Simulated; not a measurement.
System: BiSb (slab).

Input

```
crystal:
  lattice:
    - [4.028, 0.0, 0.0]
    - [-2.014, 3.4883503264, 0.0]
    - [0.0, 0.0, 28.0]
  atoms:
    - { symbol: Sb, position: [0.3333333333, 0.6666666667, 0.5454821429] }
    - { symbol: Bi, position: [0.6666666667, 0.3333333333, 0.4545178571] }
  periodic: [true, true, false]
basis:
  ecutwfc: 420
kpoints:
  mp_grid: { grid: [9, 9, 1] }
hamiltonian:
  xc: pbe
  dispersion: d3bj
scf:
  occupations: { method: gaussian, width: 0.02 }
output:
  forces: true
  stress: true
  eigenvalues: true
  write_density: true
  write_potential: true
  elf: true
  volumetric_format: npy
```

Command:

```sh
dft run input.yaml --threads 1 --pin off --max-ram 3072MiB --backend cpu --events-out ev --progress --plain --runs-dir out
```

Not relaxed (largest force 1.5 eV/Å).

Level of theory: DFT PBE+D3(BJ), scalar-relativistic, plane waves, PAW.

### What will maps of the valence pseudo-density and electron localisation function show?

Bi–Sb (3.45 Å): ρ is about 0.16 e/Å³ halfway; the ELF is about 0.45 at the midpoint.

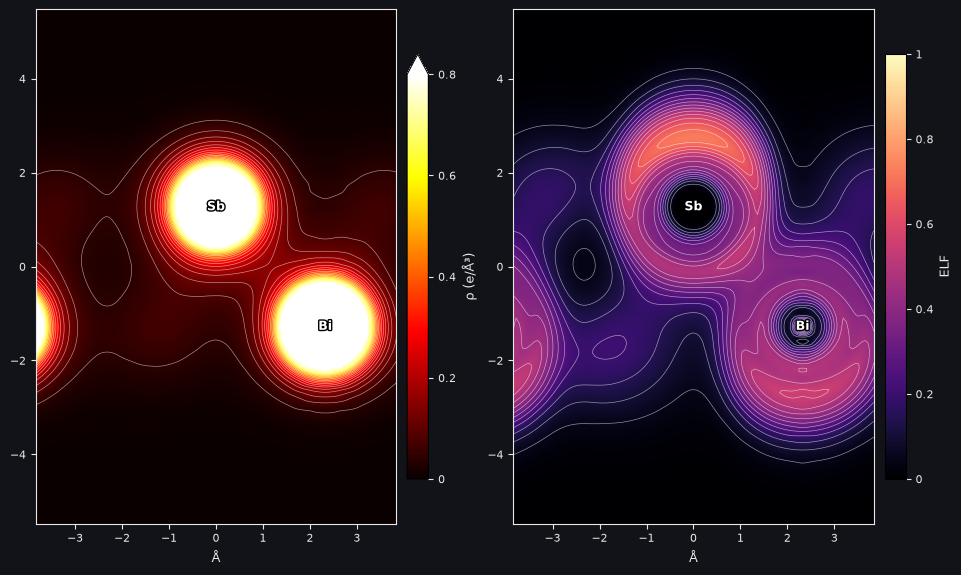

Computed valence pseudo-density and electron localisation function on the (110) plane of the calculation cell, a cut from vacuum to vacuum, in this order. 

The density is the valence pseudo-density of a PAW calculation; it isn't the true density close to the nuclei.

Timing: the PBE+D3(BJ) single point behind this (2 atoms in its input) took 11 s of wall time on one thread of Arm Neoverse V2. The host was shared, so the time is rough. The program was a development build.
